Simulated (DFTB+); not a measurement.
**Energy and gradient calculation, with input and output: C₃H₉FOSi**

System: C₃H₉FOSi, SMILES CC(F)OC[SiH3].
Method: GFN2-xTB, R-SCC, dispersion built in (DFTB+ 25.1).

The geometry: force field.

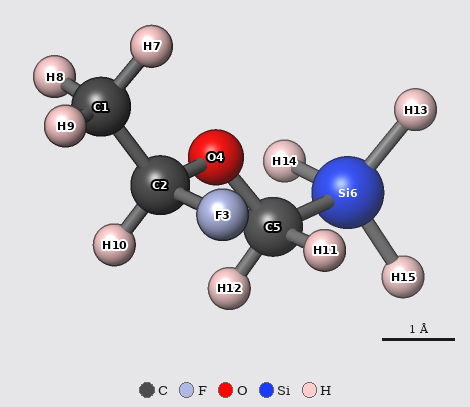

*The structure (ball-and-stick view, seen at a tilt; atoms are numbered from 1 in the order of the input).*

## Input file (dftb_in.hsd)
```
# GFN2-XTB energy and gradient
Geometry = xyzFormat {
  <<< "mol.xyz"
}

Hamiltonian = xTB {
  Method = "GFN2-xTB"
  MaxSCCIterations = 100
  Mixer = DIIS {}
}

Analysis = {
  PrintForces = Yes
}

Options = {
  WriteResultsTag = Yes
}

ParserOptions = {
  ParserVersion = 14
}
```

## File mol.xyz
```
15

C     -1.188500    -2.170800     0.797700
C     -0.003000    -1.290100     0.557500
F      0.522100    -0.986900     1.747300
O     -0.295600    -0.053700    -0.071900
C      0.761800     0.794600    -0.275300
Si     0.412500     2.448300    -1.119800
H     -1.931100    -1.581400     1.410900
H     -1.692700    -2.343200    -0.168500
H     -0.980400    -3.039200     1.344800
H      0.737300    -1.825300    -0.025800
H      1.184200     1.030800     0.743200
H      1.533900     0.273300    -0.827400
H     -0.610500     3.281300    -0.368300
H     -0.143700     2.215300    -2.472000
H      1.671900     3.196300    -1.243100
```

Machine: 1 thread of Intel Xeon @ 2.50GHz (Skylake/Cascade Lake), 189 GiB of memory available, shared host.

Run as:
```bash
dftb+ > run.log
```

## Output
```
|  DFTB+ development version (commit: a23bfb2)

Reading input file 'dftb_in.hsd'
Parser version: 14

--------------------------------------------------------------------------------

Processed input in HSD format written to 'dftb_pin.hsd'

Starting initialization...
--------------------------------------------------------------------------------
OpenMP threads:              1
Chosen random seed:          2386421
Current stacksize:           unlimited
Mode:                        Static calculation
Self consistent charges:     Yes
SCC-tolerance:                 0.100000E-04
Max. scc iterations:                    100
Shell resolved Hubbard:      Yes
Spin polarisation:           No
Nr. of up electrons:            19.000000
Nr. of down electrons:          19.000000
Periodic boundaries:         No
Electronic solver:           Relatively robust
Mixer:                       DIIS mixer
Mixing parameter:                  0.200000
Nr. of chrg. vectors to mix:              6
Max. SCC-cycles:                        100
tblite library version:      0.3.0
-> parametrization:          GFN2-xTB
-> repulsion:                Yes
-> dispersion:               Yes
-> halogen bonding:          No
-> electrostatics:           Yes
   -> isotropic:             Yes
   -> anisotropic:           Yes
   -> third-order:           Yes
Electronic temperature:              0.950045E-03 H      0.258520E-01 eV
Initial charges:             Set automatically (system chrg:   0.000E+00)
Included shells:             C:  s, p
                             F:  s, p
                             O:  s, p
                            Si:  s, p, d
                             H:  s
Extra options:
                             Mulliken analysis
                             Force calculation
Force type                   original

--------------------------------------------------------------------------------

***  Geometry step: 0

 iSCC Total electronic   Diff electronic      SCC error
    1   -0.21516995E+02    0.00000000E+00    0.98912294E+00
    2   -0.18102774E+02   -0.21516995E+02    0.29959021E+01
    3   -0.20209928E+02    0.34142203E+01    0.21359917E+01
    4   -0.21348496E+02   -0.21071536E+01    0.12622092E+01
    5   -0.21338259E+02   -0.11385681E+01    0.12452951E+01
    6   -0.21654689E+02    0.10237572E-01    0.61778404E+00
    7   -0.21657778E+02   -0.31643048E+00    0.39948391E+00
    8   -0.21673921E+02   -0.30892774E-02    0.25152510E+00
    9   -0.21681711E+02   -0.16142622E-01    0.44220053E+00
   10   -0.21682567E+02   -0.77902991E-02    0.25588920E+00
   11   -0.21692738E+02   -0.85597892E-03    0.13695164E+00
   12   -0.21695241E+02   -0.10171003E-01    0.36600627E-01
   13   -0.21694447E+02   -0.25024348E-02    0.23821627E-01
   14   -0.21695110E+02    0.79378683E-03    0.10515893E-01
   15   -0.21695064E+02   -0.66294776E-03    0.38797957E-02
   16   -0.21695043E+02    0.45685481E-04    0.76084730E-03
   17   -0.21695031E+02    0.20841591E-04    0.16269394E-03
   18   -0.21695034E+02    0.12155685E-04    0.63926547E-04
   19   -0.21695034E+02   -0.27889198E-05    0.67554019E-04
   20   -0.21695034E+02   -0.52054130E-06    0.12913947E-04
   21   -0.21695034E+02    0.71156186E-06    0.26117707E-05

Total Energy:                      -21.5240299324 H         -585.6987 eV
Extrapolated to 0K:                -21.5240299324 H         -585.6987 eV
Total Mermin free energy:          -21.5240299324 H         -585.6987 eV
Force related energy:              -21.5240299324 H         -585.6987 eV

--------------------------------------------------------------------------------
--------------------------------------------------------------------------------
SCC                                    +       0.06 ( 83.5%)       0.60 ( 98.0%)
--------------------------------------------------------------------------------
Missing                                +       0.01 ( 16.5%)       0.01 (  2.0%)
Total                                  =       0.07 (100.0%)       0.61 (100.0%)
--------------------------------------------------------------------------------
```

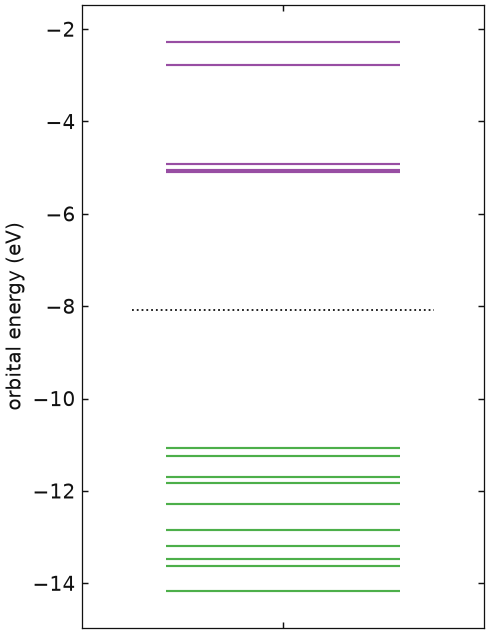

*Orbital energies near the frontier; the dotted line parts filled from empty levels, and levels within 0.02 eV of each other stand side by side.*

Highest filled −11.07 eV, lowest empty −5.10 eV, 5.97 eV apart.

## Key numbers

- outcome: converged
- total energy: −21.524030 hartree
- basis functions: 38
- largest force: 3.352 eV/Å
- HOMO: −11.07 eV
- LUMO: −5.10 eV
- dipole moment: 1.58 D
- wall time: 0.71 s
- peak memory: 0.07 GiB

Settings noted for this run: mixer.
